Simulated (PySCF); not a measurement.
C$_{3}$H$_{5}$Br (SMILES [CH2+][C](C)Br) (charge +1, doublet)

Input file:

```
{"job": {"kind": "epr", "basis": "pcH-1"}, "charge": 1, "multiplicity": 2}
C      1.401827     0.092321     0.147068
C      0.117419     0.380947    -0.210158
C     -1.046525    -0.440788     0.106633
Br    -0.174344     1.986146    -1.202581
H      2.234607     0.730931    -0.112002
H      1.627688    -0.804191     0.710018
H     -1.577610    -0.748356    -0.803031
H     -1.800715     0.132334     0.659644
H     -0.768785    -1.323350     0.679230
```

Run with:

```sh
OMP_NUM_THREADS=1 python probes_run.py task.json out
```

Geometry: GFN2-xTB.

The calculation used PySCF, UKS B3LYP, def2-TZVP-core on Br, pcH-1 on C H, non-relativistic, mean-field spin-orbit, GIAO.

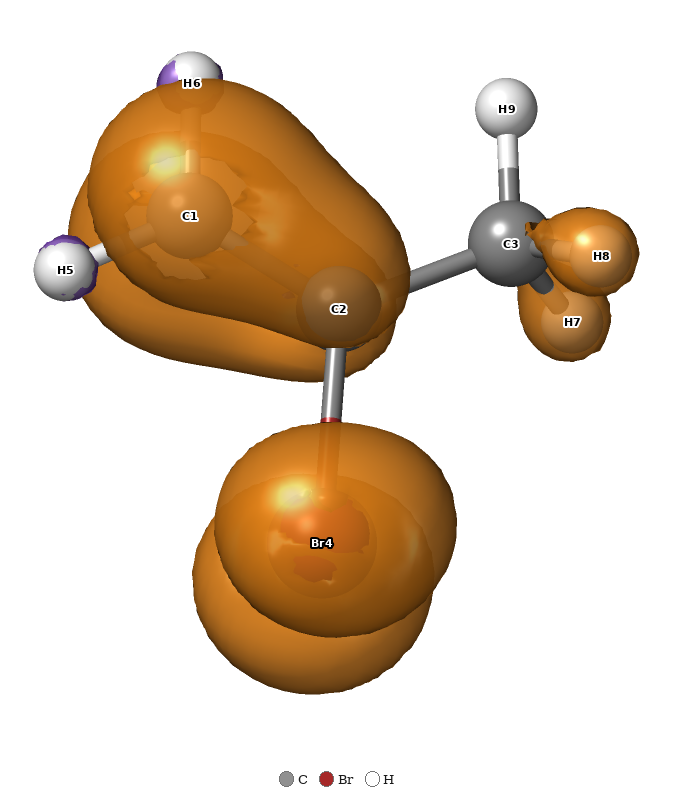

Figure 1. Isosurfaces of the spin density at +0.02 (orange) and −0.02 e/Å³ (purple), seen at an oblique angle.

Where is the unpaired spin?

The unpaired spin (1 electron) lies mostly on C1 (about 0.4), Br4 (about 0.3) and C2 (about 0.2), in electrons by Hirshfeld's partition.

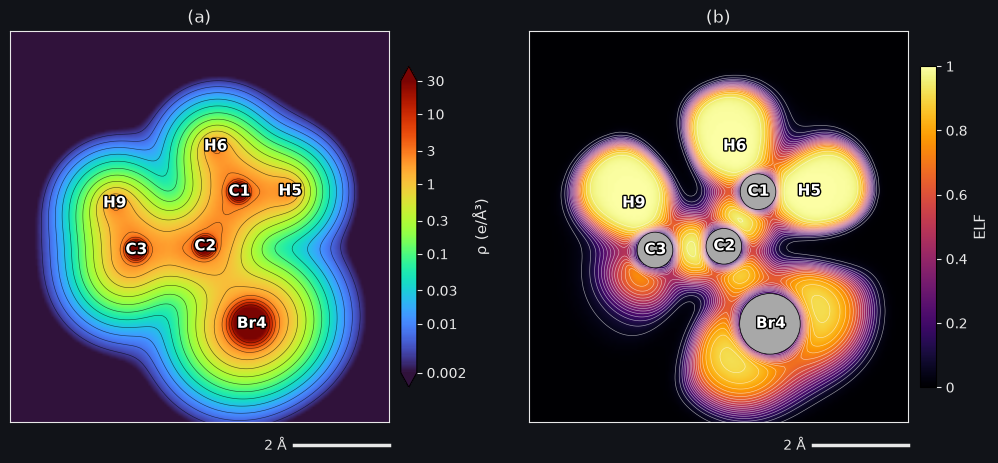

Figure 2. (a) electron density; (b) electron localisation function on the plane of atoms C1, C2 and C3. Grey discs cover the atomic cores in the ELF map.

What do the fields say about this system?

The plane passes through C, Br and H nuclei.
C–C (1.36 Å): the density is about 2.2 e/Å³ at the midpoint; the ELF peaks at about 0.95 between the atoms, as expected for localised, covalent bonding.
C–Br (1.91 Å): ρ at the midpoint is about 1.1 e/Å³; the ELF peaks at about 0.90 between the atoms, as expected for a covalent bond.
C–H (1.08 Å): ρ is about 2.1 e/Å³ halfway; the ELF climbs to about 1 towards the hydrogen, as it does in any bond to H: a covalent bond by its length.
C–C (1.46 Å): ρ at the midpoint is about 1.9 e/Å³; the ELF peaks at about 0.95 between the atoms; a shared electron pair.
The ELF also peaks beside Br4, away from the bonds: non-bonding electrons, paired or unpaired.

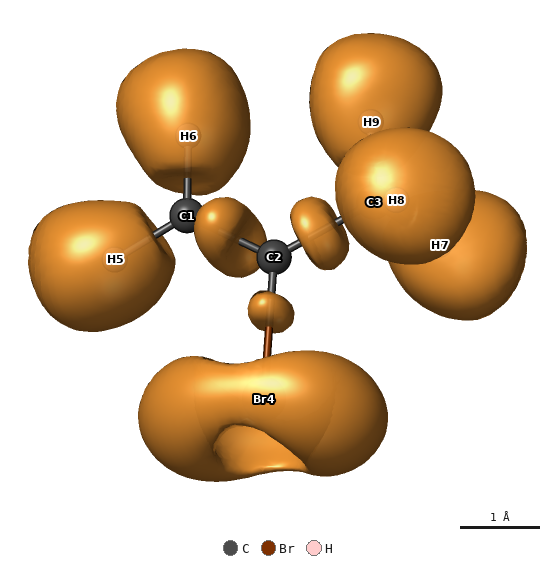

Figure 3. Isosurface of the electron localisation function at 0.8 (orange), seen at a tilt. Core shells and regions of very low density are left out.

Describe the localisation domains.

The ELF exceeds this value in one region between bonded Br–C atoms (shared pairs), two regions between bonded C–C atoms (shared pairs), five regions around hydrogen nuclei and one ring or bowl of non-bonding electrons around Br.

Cost: the PySCF run behind this (9 atoms in its input) took 99 s of wall time on one thread of Arm Neoverse N1, with a peak memory of 0.93 GiB. The host was shared with other jobs, which can slow a run.
